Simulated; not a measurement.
## (SiC)3(MgO)1 [0001] superlattice, started as wurtzite: phonon inputs changed

Which inputs matter for the phonons of (SiC)3(MgO)1 [0001] superlattice, started as wurtzite, and which break the run?

Calculated with an electronic-structure code; DFT LDA, scalar-relativistic, plane waves, PAW.

The structure was built from a prototype and need not be the compound's stable phase.

## (1) Starting point

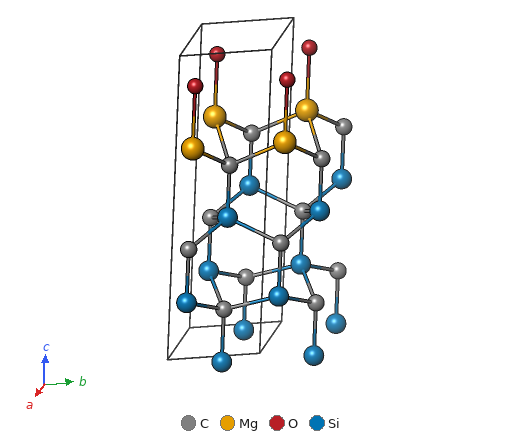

The cell as given, slightly off an axis (carbon grey, magnesium orange, oxygen red, silicon blue). 2×2×1 cells are drawn.

## (2) Zone-centre response

The cell comes from relaxations at this level that are not shown. The zone centre is the only wavevector solved here; it holds the modes that light can see, as far as symmetry allows. No field response is asked, since the mesh shows no gap.

input.yaml

```yaml
crystal:
  lattice:
    - [3.1291913715, 0.0, 0.0]
    - [-1.5645956857, 2.709959221, 0.0]
    - [0.0, 0.0, 10.5451091741]
  atoms:
    - { symbol: C, position: [0.3333333333, 0.6666666667, 0.1870976871] }
    - { symbol: C, position: [0.6666666667, 0.3333333333, 0.4259889679] }
    - { symbol: C, position: [0.3333333333, 0.6666666667, 0.6613575789] }
    - { symbol: Mg, position: [0.6666666667, 0.3333333333, 0.7580010591] }
    - { symbol: O, position: [0.6666666667, 0.3333333333, 0.9638713017] }
    - { symbol: Si, position: [0.3333333333, 0.6666666667, 0.0134570687] }
    - { symbol: Si, position: [0.6666666667, 0.3333333333, 0.2506508948] }
    - { symbol: Si, position: [0.3333333333, 0.6666666667, 0.489575442] }
kpoints:
  mp_grid: { grid: [12, 12, 4] }
hamiltonian:
  xc: lda
scf:
  occupations: { method: methfessel_paxton, width: 0.15 }
output:
  eigenvalues: true
phonons:
  method: dfpt
```

Run with:

```console
> dft run input.yaml --threads 8 --pin off --max-ram 14336MiB --backend cpu --events-out ev --progress --plain --runs-dir out
```

Numbers of over 12 decimals in the logs are rounded to 6 here.

Log:

```text
Engine: dft, aarch64-unknown-linux-gnu
Pseudopotentials: kind: paw
Pseudopotential: C, paw, valence charge 4, recommended cutoff 420 eV (normal), C.paw
Pseudopotential: Mg, paw, valence charge 10, recommended cutoff 420 eV (normal), Mg.paw
Pseudopotential: O, paw, valence charge 6, recommended cutoff 420 eV (normal), O.paw
Pseudopotential: Si, paw, valence charge 4, recommended cutoff 420 eV (normal), Si.paw
Functional definition: SPW92
  exchange = slater_x
  correlation = pw_c
Crystal: 8 atoms, lattice volume = 89.422 Å³
Basis set: ecut = 420 eV, 1739 PW (Γ), exchange–correlation on 48×48×144 points (8 copies of the dense FFT grid, shifted against one another)
Bands: 28, of which v1, the nominal top of the filled ones, is band 20 counted from 1 (19 counted from 0)
Symmetry: 6 space group operations
k-points: 164 of 576 (irreducible under 2 space group operations, time reversal used)
Non-local potential: C, projectors of the file, l = 0: 2, l = 1: 2, l = 2: 1
Non-local potential: Mg, projectors of the file, l = 0: 3, l = 1: 2, l = 2: 1
Non-local potential: O, projectors of the file, l = 0: 2, l = 1: 2, l = 2: 1
Non-local potential: Si, projectors of the file, l = 0: 2, l = 1: 2, l = 2: 2
PAW form: soft (Blöchl's): semilocal exchange-correlation on the pseudo side does not see the compensation charge
PAW frozen core: C, regenerated for the run's functional, and the local potential with it (the file was generated under x = pbe(κ = 0.804, μ = 0.219515), c = pbe(β = 0.066725))
PAW frozen core: Mg, regenerated for the run's functional, and the local potential with it (the file was generated under x = pbe(κ = 0.804, μ = 0.219515), c = pbe(β = 0.066725))
PAW frozen core: O, regenerated for the run's functional, and the local potential with it (the file was generated under x = pbe(κ = 0.804, μ = 0.219515), c = pbe(β = 0.066725))
PAW frozen core: Si, regenerated for the run's functional, and the local potential with it (the file was generated under x = pbe(κ = 0.804, μ = 0.219515), c = pbe(β = 0.066725))
PAW one-centre angular grid: C, 110 points (default); XC on 64 Gauss nodes
PAW one-centre angular grid: Mg, 110 points (default); XC on 64 Gauss nodes
PAW one-centre angular grid: O, 110 points (default); XC on 64 Gauss nodes
PAW one-centre angular grid: Si, 110 points (default); XC on 64 Gauss nodes
Initial density: superposition of atomic densities (neutral atoms: chi_scale 0, normalization atom), corrected by the library's trained network
Initial wavefunctions: pseudopotential atomic-orbital guess
Functional: x = slater, c = lda
SCF iter   1: F=—  HF=-5010.011671 eV  |F-HF|=—  |Δ(HF+E_count)|=         —  Δρ=1.30e-2  dr2=2.26e-1  ethr=1.77e-3  ⟨swp⟩=6.1  Hψ=23487  notcnv=0
preconditioner: auto → Kerker (q_TF=auto, 2.386 Å⁻¹)  [metal: Δε(μ)=0.040 eV  Ē_g=10.547 eV  σ=0.150 eV  W_gap=0.22  n_scr=14 (ndim 8)  ℏωp=21.5 eV  f_vac=0.000  D(μ)=2.34/eV (n_scr^D=6)]
SCF iter   2: F=—  HF=-5009.975652 eV  |F-HF|=—  |Δ(HF+E_count)|=   3.60e-2  S|Δr|=    0.00e0  Δρ=5.82e-3  dr2=7.49e-2  ethr=5.64e-4  ⟨swp⟩=1.0  Hψ=5904  notcnv=0
SCF iter   3: F=—  HF=-5009.962735 eV  |F-HF|=—  |Δ(HF+E_count)|=   1.29e-2  S|Δr|=    0.00e0  Δρ=1.59e-3  dr2=1.77e-2  ethr=1.87e-4  ⟨swp⟩=1.7  Hψ=5342  notcnv=0
SCF iter   4: F=—  HF=-5009.960008 eV  |F-HF|=—  |Δ(HF+E_count)|=   2.73e-3  S|Δr|=    0.00e0  Δρ=6.12e-4  dr2=3.86e-3  ethr=4.42e-5  ⟨swp⟩=1.5  Hψ=4325  notcnv=0
SCF iter   5: F=—  HF=-5009.959447 eV  |F-HF|=—  |Δ(HF+E_count)|=   5.62e-4  S|Δr|=    0.00e0  Δρ=3.47e-4  dr2=4.41e-4  ethr=9.65e-6  ⟨swp⟩=1.8  Hψ=4585  notcnv=0
SCF iter   6: F=—  HF=-5009.959372 eV  |F-HF|=—  |Δ(HF+E_count)|=   7.46e-5  S|Δr|=    0.00e0  Δρ=1.27e-4  dr2=5.79e-5  ethr=1.10e-6  ⟨swp⟩=2.4  Hψ=6442  notcnv=0
SCF iter   7: F=—  HF=-5009.959361 eV  |F-HF|=—  |Δ(HF+E_count)|=   1.07e-5  S|Δr|=    0.00e0  Δρ=3.66e-5  dr2=6.77e-6  ethr=1.45e-7  ⟨swp⟩=2.4  Hψ=6060  notcnv=0
SCF iter   8: F=—  HF=-5009.959360 eV  |F-HF|=—  |Δ(HF+E_count)|=   1.13e-6  S|Δr|=    0.00e0  Δρ=1.19e-5  dr2=5.83e-7  ethr=1.69e-8  ⟨swp⟩=2.3  Hψ=5587  notcnv=0
SCF iter   9: F=—  HF=-5009.959357 eV  |F-HF|=—  |Δ(HF+E_count)|=   3.01e-6  S|Δr|=    0.00e0  Δρ=4.00e-6  dr2=8.93e-8  ethr=1.46e-9  ⟨swp⟩=1.8  Hψ=5803  notcnv=0  defer=220
SCF iter  10: F=—  HF=-5009.959357 eV  |F-HF|=—  |Δ(HF+E_count)|=   1.68e-8  S|Δr|=    0.00e0  Δρ=1.56e-6  dr2=1.61e-8  ethr=2.23e-10  ⟨swp⟩=2.4  Hψ=7440  notcnv=0  defer=220
SCF iter  11: F=—  HF=-5009.959357 eV  |F-HF|=—  |Δ(HF+E_count)|=   3.02e-9  S|Δr|=    0.00e0  Δρ=8.21e-7  dr2=2.59e-9  ethr=4.02e-11  ⟨swp⟩=2.0  Hψ=6886  notcnv=0  defer=220
SCF iter  12: F=—  HF=-5009.959357 eV  |F-HF|=—  |Δ(HF+E_count)|=  5.37e-10  S|Δr|=    0.00e0  Δρ=2.83e-7  dr2=1.70e-10  ethr=6.47e-12  ⟨swp⟩=2.0  Hψ=7309  notcnv=0  defer=220
SCF iter  13: F=-5009.959357 eV  HF=-5009.959357 eV  |F-HF|=6.37e-12  |Δ(HF+E_count)|=  4.09e-11  S|Δr|=    0.00e0  Δρ=6.20e-8  dr2=6.90e-12  ethr=1.00e-12  ⟨swp⟩=10.1  Hψ=27297  notcnv=0
SCF 1 converged in 13 iterations: F = -5009.959357 eV  dr2 = 6.90e-12
  greatest PAW one-centre occupation: 1.001 electrons in one spin orbital (limit 2), on the Mg atom at site 3 (counted from 0), in its partial waves of l = 1
DFPT response loops at Γ: preconditioner auto → Kerker (q_TF=auto, 2.386 Å⁻¹) (partly filled bands, converged f_vac=0.000); β = 1.00, the filter's whole step (`scf.mixing.beta` (0.50) is not read by the response loops under this deck's `scf.mixing.preconditioner`; to damp them name `kerker` or `kerker_dos`, under which they read `scf.mixing.beta`, and type it under 1.00, their step now; both keys bind the ground state too); Broyden in place of MSR1
SCF converged after 13 iterations
Stability not checked: this state was not tested for a lower state beside it, because cold or Methfessel-Paxton smearing, or corrected tetrahedra, fill the levels in a way that the test cannot read (fill_not_monotonic; see scf.lower_state_search)
Free energy (F): -5009.959357 eV
Harris-Foulkes:  -5009.959357 eV  (|F-HF|=6.37e-12)
Internal energy: -5009.959747 eV  (E = F + TS)
E sigma→0 (E₀):  -5009.959455 eV
Entropy (-TS):   0.000390 eV (0.049 meV/atom)
Fermi energy:    9.506914 eV
--- Per-component energies (eV) ---
  E_band       = -264.700843
  E_kinetic    = 652.717247
  E_local      = -2568.699818  (includes V_loc(G=0)·N_el)
  E_nonlocal   = 307.521453
  E_hartree    = 946.818563
  E_xc         = -414.241455
  E_vxc        = -457.228218  (∫ρ·V_xc dr)
  E_paw        = -2149.368171  (= ΣΔE_a)
  E_vpaw       = -92.651078  (= ΣTr[D̂ρ^β])
  E_aug_tail   = 0.002448  (compensation charges beyond the density's cutoff)
  E_ewald      = -1785.398905
  E_core_change = 0.688891  (= ΣΔE_core)
  E_smearing   = 0.000390  (= −TS)
  E_closure    = 0.000000  (closes the sum)
  Σ components = -5009.959357   (vs F -5009.959357, Δ=0.00e0)
--- Band table (eV; the first three rows and the last of 164) ---
  k-point 0: bands = [... 16 lower, 7.6268, 8.1085, 8.1085, 10.5334, 10.5334, 12.6648, 13.3329, 13.9158, ... 4 higher]
  k-point 1: bands = [... 16 lower, 8.0593, 8.1083, 8.1083, 10.5344, 10.5344, 12.6156, 13.2116, 13.9046, ... 4 higher]
  k-point 2: bands = [... 16 lower, 8.1081, 8.1081, 8.3189, 10.5355, 10.5355, 12.5488, 13.1232, 13.8937, ... 4 higher]
  k-point 163: bands = [... 16 lower, 5.2531, 6.5104, 7.2753, 8.3489, 10.8288, 10.8799, 12.7998, 13.1158, ... 4 higher]
--- Phonons (Γ-DFPT): 16 representative perturbations + reference, on 164 of 576 k-points (Σ response iterations 52) ---
  k mesh reduced under 2 symmetry operations, with k and −k counted as one. Each operation leaves every solved perturbation unchanged. A smaller set is not used because it would not reduce the number of displacements times k-points to solve
  ASR residual: 4.852e-5 → 0.000e0 eV/Å²; symmetrization residual: 2.915e-6 eV/Å²
  ASR residual per site (eV/Å²): 1.45e-5 4.85e-5 3.04e-6 7.90e-6 2.04e-5 1.87e-5 1.24e-5 9.20e-6
  Γ frequencies (cm⁻¹): 0.00 0.00 0.00 104.42 104.42 160.13 160.13 227.54 227.54 267.65 299.84 299.84 304.63 451.78 508.61 508.61 541.68 668.52 668.52 690.16 690.16 832.10 855.30 891.22
  non-analytic LO–TO correction: not included (Born effective charges unavailable; polar crystals: no LO–TO splitting at Γ)
```

The job ended after 88 s (8 threads of Arm Neoverse V2, shared host; peak memory 1.6 GiB).

Reading the cycles: dr2 is the Hartree energy of the density residual (eV), the measure of convergence; HF is the Harris–Foulkes estimate of the energy, which meets the free energy F at convergence.

This step gave:

```yaml
volume_per_atom: 11.18 Å³
gap_on_the_k_mesh: 0 eV
sum_rule_residual_before_enforcement: 4.85e-5 eV/Å²
point_group: 3m
highest_optical_mode_at_the_zone_centre_no_lo_to_term: 891.2 cm⁻¹
lowest_optical_zone_centre_mode: 104.4 cm⁻¹
```

Patterns of degenerate modes are one choice out of their space. Modes at Γ, with each element's share of the kinetic energy:

```csv
mode,frequency (cm⁻¹),symmetry,C %,Mg %,O %,Si %
1,0.0,acoustic,22,15,10,52
2,0.0,acoustic,22,15,10,52
3,0.0,acoustic,22,15,10,52
4,104.4,E,24,44,9,24
5,104.4,E,24,44,9,24
6,160.1,E,17,9,11,62
7,160.1,E,17,9,11,62
8,227.5,E,21,0,6,72
9,227.5,E,21,0,6,72
10,267.6,A1,7,70,0,22
11,299.8,E,0,0,63,37
12,299.8,E,0,0,63,37
13,304.6,A1,13,4,37,46
14,451.8,A1,10,10,45,36
15,508.6,E,68,31,0,0
16,508.6,E,68,31,0,0
17,541.7,A1,11,0,7,82
18,668.5,E,74,0,0,26
19,668.5,E,74,0,0,26
20,690.2,E,72,0,0,28
21,690.2,E,72,0,0,28
22,832.1,A1,75,0,0,24
23,855.3,A1,87,0,0,13
24,891.2,A1,74,1,0,25
```

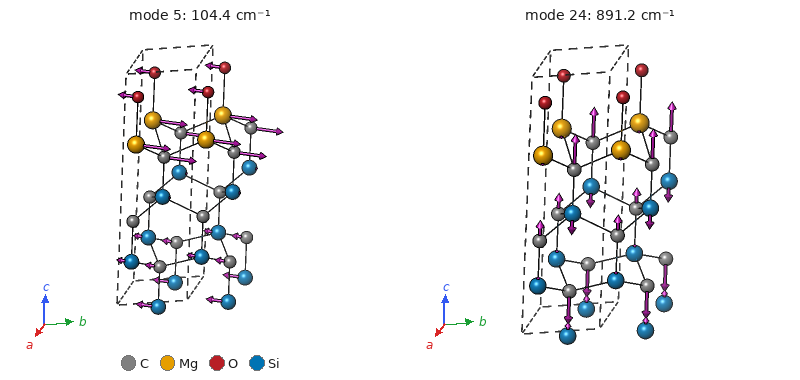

Displacement patterns of modes 5 and 24 at Γ; arrows are exaggerated. 2×2×1 cells are drawn.

Before it was imposed, the acoustic sum rule was missed by 4.9e-5 eV/Å². Small misses are needed for a sound result but don't prove that mesh and cutoff are converged. The lowest optical mode is real, 104 cm⁻¹.

## (3) Test: three SCF iterations

The change under test: three SCF iterations. The ground state may not be reached.

Edit input.yaml of step 2 so:

```diff
@@ -20,2 +20,3 @@
   occupations: { method: methfessel_paxton, width: 0.15 }
+  max_iter: 3
 output:
```

Log:

```text
[... 9 set-up lines as in the run before ...]
Crystal: 8 atoms, lattice volume = 89.422 Å³
Basis set: ecut = 420 eV, 1739 PW (Γ), exchange–correlation on 48×48×144 points (8 copies of the dense FFT grid, shifted against one another)
Bands: 28, of which v1, the nominal top of the filled ones, is band 20 counted from 1 (19 counted from 0)
[... 1 set-up line as in the run before ...]
k-points: 164 of 576 (irreducible under 2 space group operations, time reversal used)
[... 16 set-up lines as in the run before ...]
SCF iter   1: F=—  HF=-5010.012050 eV  |F-HF|=—  |Δ(HF+E_count)|=         —  Δρ=1.30e-2  dr2=2.30e-1  ethr=1.77e-3  ⟨swp⟩=5.3  Hψ=50467  notcnv=0
preconditioner: auto → Kerker (q_TF=auto, 2.386 Å⁻¹)  [metal: Δε(μ)=0.040 eV  Ē_g=10.547 eV  σ=0.150 eV  W_gap=0.22  n_scr=14 (ndim 8)  ℏωp=21.5 eV  f_vac=0.000  D(μ)=2.34/eV (n_scr^D=6)]
SCF iter   2: F=—  HF=-5009.975561 eV  |F-HF|=—  |Δ(HF+E_count)|=   3.65e-2  S|Δr|=    0.00e0  Δρ=5.79e-3  dr2=7.38e-2  ethr=5.75e-4  ⟨swp⟩=4.8  Hψ=29073  notcnv=0
SCF iter   3: F=—  HF=-5009.962620 eV  |F-HF|=—  |Δ(HF+E_count)|=   1.29e-2  S|Δr|=    0.00e0  Δρ=1.55e-3  dr2=1.75e-2  ethr=1.84e-4  ⟨swp⟩=4.9  Hψ=27532  notcnv=0
Error: did not converge after 3 iterations: dr2 = 1.75e-2 (threshold 1.00e-11), under the density mixer `msr1`, which `scf.mixing.algorithm: auto` chose by the deck's other keys (type `scf.mixing.algorithm: msr1` to keep it); raise `scf.max_iter`, which need not help a stalled SCF, or adjust the mixing (`scf.mixing`) or, under a smearing, its width (`scf.occupations.width`, in either direction: another width is another result); this SCF holds its density and magnetisation to the symmetry operations that it keeps, and cannot end on a state that breaks one of them: if the state sought breaks one, re-run with `crystal.symmetry.detect: [rest of the remark cut]
```

Elapsed: 5.4 s, on 8 threads; peak memory 0.6 GiB.

The run stopped without converging, so none of its numbers is a property of the system.

The fault put into the input: too few SCF iterations.

## (4) Test: listed wavevectors

The change under test: listed wavevectors. Wavevectors can be solved one by one, with no interpolation.

Edit input.yaml of step 3 so:

```diff
@@ -20,3 +20,2 @@
   occupations: { method: methfessel_paxton, width: 0.15 }
-  max_iter: 3
 output:
@@ -25 +24,2 @@
   method: dfpt
+  qpoints: [[0.5, 0, 0], [0.5, 0.5, 0], [0.25, 0, 0]]
```

Log:

```text
[... 9 set-up lines as in the run before ...]
Crystal: 8 atoms, lattice volume = 89.422 Å³
Basis set: ecut = 420 eV, 1739 PW (Γ), exchange–correlation on 48×48×144 points (8 copies of the dense FFT grid, shifted against one another)
Bands: 28, of which v1, the nominal top of the filled ones, is band 20 counted from 1 (19 counted from 0)
[... 1 set-up line as in the run before ...]
k-points: 69 of 576 (time reversal used)
[... 16 set-up lines as in the run before ...]
SCF iter   1: F=—  HF=-5010.011793 eV  |F-HF|=—  |Δ(HF+E_count)|=         —  Δρ=1.30e-2  dr2=2.26e-1  ethr=1.77e-3  ⟨swp⟩=6.1  Hψ=9855  notcnv=0
preconditioner: auto → Kerker (q_TF=auto, 2.386 Å⁻¹)  [metal: Δε(μ)=0.040 eV  Ē_g=10.547 eV  σ=0.150 eV  W_gap=0.22  n_scr=14 (ndim 8)  ℏωp=21.5 eV  f_vac=0.000  D(μ)=2.34/eV (n_scr^D=6)]
SCF iter   2: F=—  HF=-5009.975660 eV  |F-HF|=—  |Δ(HF+E_count)|=   3.61e-2  S|Δr|=    0.00e0  Δρ=5.82e-3  dr2=7.49e-2  ethr=5.64e-4  ⟨swp⟩=1.0  Hψ=2484  notcnv=0
SCF iter   3: F=—  HF=-5009.962720 eV  |F-HF|=—  |Δ(HF+E_count)|=   1.29e-2  S|Δr|=    0.00e0  Δρ=1.58e-3  dr2=1.76e-2  ethr=1.87e-4  ⟨swp⟩=1.8  Hψ=2252  notcnv=0
SCF iter   4: F=—  HF=-5009.960008 eV  |F-HF|=—  |Δ(HF+E_count)|=   2.71e-3  S|Δr|=    0.00e0  Δρ=6.13e-4  dr2=3.86e-3  ethr=4.40e-5  ⟨swp⟩=1.5  Hψ=1819  notcnv=0
SCF iter   5: F=—  HF=-5009.959454 eV  |F-HF|=—  |Δ(HF+E_count)|=   5.55e-4  S|Δr|=    0.00e0  Δρ=3.47e-4  dr2=4.70e-4  ethr=9.65e-6  ⟨swp⟩=1.9  Hψ=1931  notcnv=0
SCF iter   6: F=—  HF=-5009.959371 eV  |F-HF|=—  |Δ(HF+E_count)|=   8.25e-5  S|Δr|=    0.00e0  Δρ=1.26e-4  dr2=5.86e-5  ethr=1.18e-6  ⟨swp⟩=2.5  Hψ=2986  notcnv=0
SCF iter   7: F=—  HF=-5009.959361 eV  |F-HF|=—  |Δ(HF+E_count)|=   9.94e-6  S|Δr|=    0.00e0  Δρ=3.95e-5  dr2=7.39e-6  ethr=1.46e-7  ⟨swp⟩=2.4  Hψ=2774  notcnv=0
SCF iter   8: F=—  HF=-5009.959359 eV  |F-HF|=—  |Δ(HF+E_count)|=   1.80e-6  S|Δr|=    0.00e0  Δρ=1.36e-5  dr2=5.73e-7  ethr=1.85e-8  ⟨swp⟩=2.5  Hψ=2387  notcnv=0
SCF iter   9: F=—  HF=-5009.959357 eV  |F-HF|=—  |Δ(HF+E_count)|=   1.94e-6  S|Δr|=    0.00e0  Δρ=4.96e-6  dr2=1.23e-7  ethr=1.43e-9  ⟨swp⟩=2.8  Hψ=3226  notcnv=0  defer=87
SCF iter  10: F=—  HF=-5009.959357 eV  |F-HF|=—  |Δ(HF+E_count)|=   2.15e-8  S|Δr|=    0.00e0  Δρ=2.07e-6  dr2=2.17e-8  ethr=3.07e-10  ⟨swp⟩=2.9  Hψ=3217  notcnv=0  defer=87
SCF iter  11: F=—  HF=-5009.959357 eV  |F-HF|=—  |Δ(HF+E_count)|=   4.77e-9  S|Δr|=    0.00e0  Δρ=8.39e-7  dr2=4.51e-9  ethr=5.43e-11  ⟨swp⟩=2.6  Hψ=3115  notcnv=0  defer=87
SCF iter  12: F=—  HF=-5009.959357 eV  |F-HF|=—  |Δ(HF+E_count)|=  7.93e-10  S|Δr|=    0.00e0  Δρ=3.00e-7  dr2=2.15e-10  ethr=1.13e-11  ⟨swp⟩=2.1  Hψ=2164  notcnv=0  defer=87
SCF iter  13: F=-5009.959357 eV  HF=-5009.959357 eV  |F-HF|=3.64e-12  |Δ(HF+E_count)|=  3.64e-11  S|Δr|=    0.00e0  Δρ=7.19e-8  dr2=5.06e-12  ethr=1.00e-12  ⟨swp⟩=10.5  Hψ=11711  notcnv=0
SCF 1 converged in 13 iterations: F = -5009.959357 eV  dr2 = 5.06e-12
[...]
NSCF: frozen V_eff on 69 k-points
NSCF: frozen V_eff on 164 k-points
DFPT response loops at q = (0, 0, 0) (fractional): preconditioner auto → Kerker (q_TF=auto, 2.386 Å⁻¹) (partly filled bands, converged f_vac=0.000); β = 1.00, the filter's whole step (`scf.mixing.beta` (0.50) is not read by the response loops under this deck's `scf.mixing.preconditioner`; to damp them name `kerker` or `kerker_dos`, under which they read `scf.mixing.beta`, and type it under 1.00, their step now; both keys bind the ground state too); Broyden in place of MSR1
NSCF: frozen V_eff on 584 k-points
DFPT response loops at q = (0.5, 0, 0) (fractional): mixed as the last ones told, above
NSCF: frozen V_eff on 584 k-points
DFPT response loops at q = (0.5, 0.5, 0) (fractional): mixed as the last ones told, above
```

Run time: 4 min. Hardware: 8 threads; peak memory 1.9 GiB.

The run was cut off at the time limit after its SCF cycle had converged; no result of it is taken.

The program's message: “Warning: RAYON_”

## (5) Outcome

| Property | Result |
| --- | --- |
| highest optical mode at the zone centre (no LO-TO term), base | 891 cm⁻¹ |
| lowest optical zone-centre mode, base | 104 cm⁻¹ |

With three SCF iterations the run did not converge: too few SCF iterations. With listed wavevectors the run was stopped at its time limit after 240 s, which says nothing on the setting. With no gap, or one that is small against the smearing, the frequencies hang on the k mesh and the smearing, most of all near Kohn anomalies. The starting cell was built on a prototype and not taken from a measurement, so the phase need not exist. These are harmonic frequencies at zero temperature: anharmonic shifts, linewidths and thermal expansion are left out.

[Logs are printed without paths, hosts, clocks, repeated set-up lines and the standing remarks that a program may print on its own settings, such as how far it seeks lower states.]

[Hosts, paths, dates, database ids (printed as entryN), source tags and the programs' standing remarks are cut or masked in the printed files.]
